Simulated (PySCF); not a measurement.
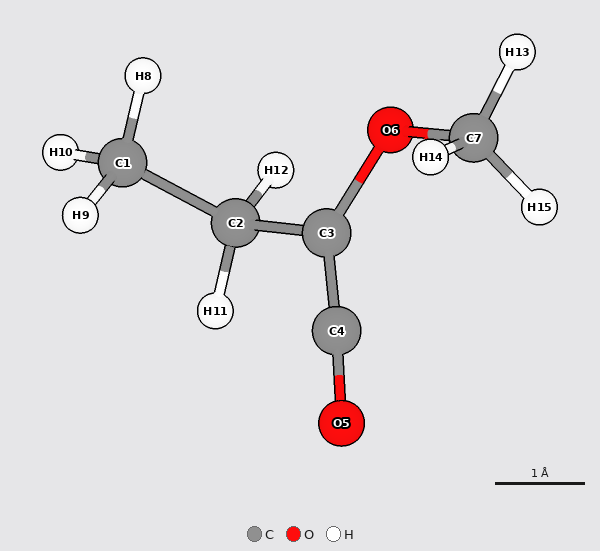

*The input geometry (ball-and-stick view, seen at a tilt; atoms are numbered from 1 in the order of the input).*

C5H8O2: excited-state calculation

- system: C5H8O2, SMILES CCC(=C=O)OC
- method: TDA PBE0/def2-SVPD, vertical, gas phase, core orbitals frozen in the response (PySCF 2.14.0)

The geometry comes from this level: GFN2-xTB. It belongs to a series of runs on one base structure; here: PBE0/def2-SVPD; 12 states, TDA; grid level 3; level_shift 0.2.

## Output
```
final grid: 177224 points
cycle   1  E = -344.9595545153  dE =  9.981e-01  |g| = 8.110e-01  |ddm| = 5.739e+00
cycle   2  E = -344.8750503053  dE =  8.450e-02  |g| = 1.125e+00  |ddm| = 3.010e+00
cycle   3  E = -345.0884861829  dE = -2.134e-01  |g| = 2.279e-01  |ddm| = 1.182e+00
cycle   4  E = -345.0982998508  dE = -9.814e-03  |g| = 6.494e-02  |ddm| = 4.470e-01
cycle   5  E = -345.0992208633  dE = -9.210e-04  |g| = 9.089e-03  |ddm| = 1.004e-01
cycle   6  E = -345.0992379664  dE = -1.710e-05  |g| = 6.841e-03  |ddm| = 3.380e-02
cycle   7  E = -345.0992466515  dE = -8.685e-06  |g| = 2.419e-03  |ddm| = 1.709e-02
cycle   8  E = -345.0992478574  dE = -1.206e-06  |g| = 5.480e-04  |ddm| = 7.704e-03
cycle   9  E = -345.0992479584  dE = -1.010e-07  |g| = 1.249e-04  |ddm| = 2.962e-03
cycle  10  E = -345.0992479705  dE = -1.206e-08  |g| = 5.451e-05  |ddm| = 1.446e-03
cycle  11  E = -345.0992479733  dE = -2.842e-09  |g| = 2.474e-05  |ddm| = 6.847e-04
cycle  12  E = -345.0992479741  dE = -7.774e-10  |g| = 1.515e-05  |ddm| = 3.107e-04
level shift removed, Fock matrix diagonalised once more
converged SCF energy = -345.0992479741

Static polarisability (au): isotropic 68.284, principal 54.621 69.340 80.889

Singlet excitations
state   eV       nm        f      main configurations
  1   2.4306    510.1   0.00038   H->L 0.99
  2   5.3225    232.9   0.01285   H->L+1 0.96
  3   6.0589    204.6   0.01146   H->L+2 0.95
  4   6.2752    197.6   0.01042   H->L+3 0.84
  5   6.3340    195.7   0.00200   H-1->L 0.91
  6   6.5583    189.0   0.00432   H->L+4 0.94
  7   6.9599    178.1   0.02566   H->L+5 0.76, H->L+7 0.10
  8   7.2886    170.1   0.01369   H-2->L 0.63, H-4->L 0.11, H-3->L 0.09
  9   7.3083    169.6   0.01671   H->L+7 0.56, H->L+6 0.26, H-2->L 0.10
 10   7.4044    167.4   0.03839   H->L+6 0.47, H-4->L 0.24, H-3->L 0.10
 11   7.4527    166.4   0.00776   H->L+8 0.65, H-4->L 0.13, H-3->L 0.12
 12   7.4872    165.6   0.00476   H-3->L 0.62, H-2->L 0.14, H-4->L 0.14

Triplet excitations (Tamm-Dancoff, eV): 1.9124 5.0766
```

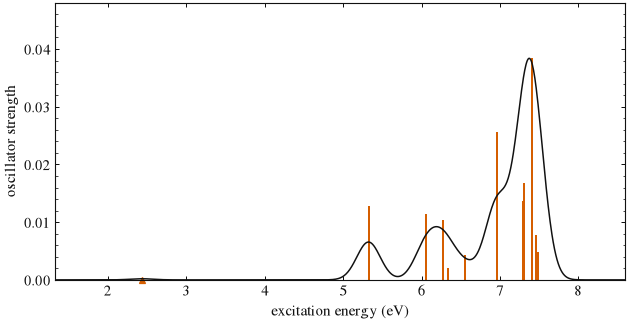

*Computed excitations as sticks (degenerate states added up, dark ones marked on the axis), with a Gaussian envelope of 0.35 eV full width at half maximum, scaled to the tallest.*

Of the 12 states the lowest lies at 2.43 eV (f = 0.000); the strongest line is at 7.40 eV, or 167 nm (f = 0.038).

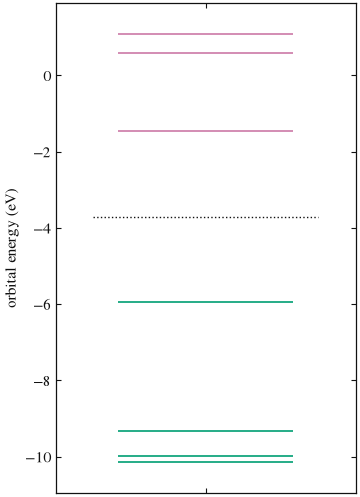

*Orbital energies near the frontier; the dotted line parts filled from empty levels, and levels within 0.02 eV of each other stand side by side.*

Highest filled −5.95 eV, lowest empty −1.47 eV, 4.48 eV apart.

This output came from the following input.

## Input file
```
{"job": {"kind": "uv", "xc": "PBE0", "basis": "def2-SVPD", "nstates": 12, "ntriplets": 2, "tda": true, "scf": {"level_shift": 0.2}, "grid": 3}, "charge": 0, "multiplicity": 1}
C      2.060677    -0.498107     0.402439
C      1.204783     0.025190    -0.748403
C     -0.200419     0.349266    -0.293697
C     -0.525525     1.570596     0.015804
O     -0.738393     2.704715     0.238562
O     -1.035521    -0.754722    -0.189250
C     -2.333623    -0.466031     0.256431
H      1.595347    -1.373743     0.846632
H      2.174738     0.262556     1.171013
H      3.047602    -0.773126     0.037855
H      1.662616     0.914828    -1.182157
H      1.118419    -0.740811    -1.520522
H     -2.869948    -1.412988     0.270968
H     -2.324345    -0.033029     1.264123
H     -2.840821     0.233397    -0.419057
```

The first line tells a small driver script what to run in PySCF; the rest is the geometry in Å.

Run as:
```bash
OMP_NUM_THREADS=1 python <driver script> task.json out
```

## Summary

```tsv
quantity	value
outcome	converged
total energy	−345.099248 hartree
HOMO	−5.95 eV
LUMO	−1.47 eV
dipole moment	1.30 D
mean polarisability	68.28 a.u.
lowest singlet excitation	2.43 eV
hardware	1 CPU thread, shared host
wall time	45 s
peak memory	0.88 GiB
```

## Notes

Settings chosen away from the usual ones: PBE0/def2-SVPD; 12 states, TDA; grid level 3; level_shift 0.2.

Hardware used: one thread of Arm Neoverse V2. The machine was shared with other jobs.
